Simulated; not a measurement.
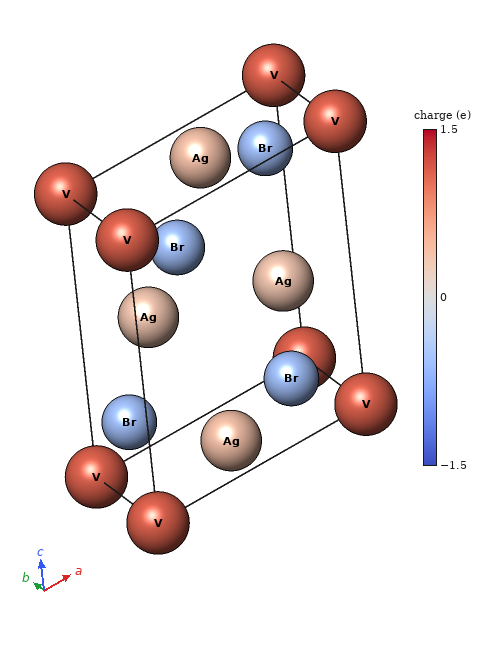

This spheres-only model is shown slightly off an axis. The lines enclose the simulation cell; boundary atoms appear with their images. The atoms of this VAg3Br4 cell are coloured by their Bader charge.

The calculation: DFT, PAW plane waves, HSE06, with wavefunction cutoff 420 eV, Brillouin-zone sampling on a 2×2×2 mesh, Fermi-Dirac smearing of 0.1 eV, no spin polarisation.

Summarise the charge transfer.

Most positive: V; most negative: Br. Charges: about V +1.1 e; Ag +0.3 to +0.4 e; Br -0.5 e.

The picture shows a generated cell, made by putting these elements into a known structure type (the compound may or may not exist in this form); the geometry isn't optimised. The program was used for an electronic-structure calculation on it.

At this level of theory the cell isn't at rest (compressed, at 10 GPa and force components up to 3.1 eV/Å), so its distances can differ from those at equilibrium, the more so the softer the solid.

Cost: the run behind this (8 atoms in its input) took 78 s of wall time on 2 threads (processor not recorded). The program was a development build.
